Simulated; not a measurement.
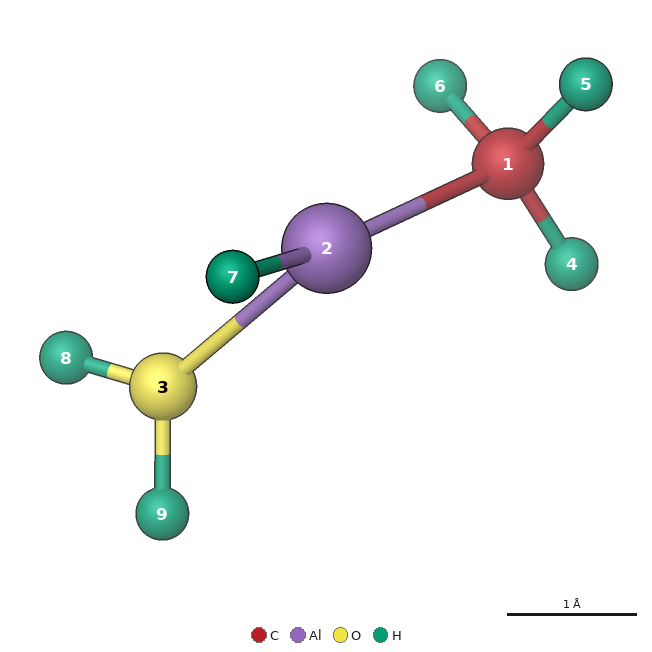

(Drawn from a calculation with the program.)

Orthographic view. Atoms fade into the background with distance from the viewer. State: charge +1, singlet. Geometry: atoms displaced at random (about 0.05 Å) from a stationary point of GFN2-xTB.

Write the connection table.

C1: Al2, H4, H5, H6
Al2: C1, O3, H7
O3: Al2, H8, H9
H4: C1
H5: C1
H6: C1
H7: Al2
H8: O3
H9: O3

Time and hardware: the CCSD(T)/def2-TZVPP run behind this (9 atoms in its input) took 88 s on 4 threads (processor not recorded). The program was a development build.
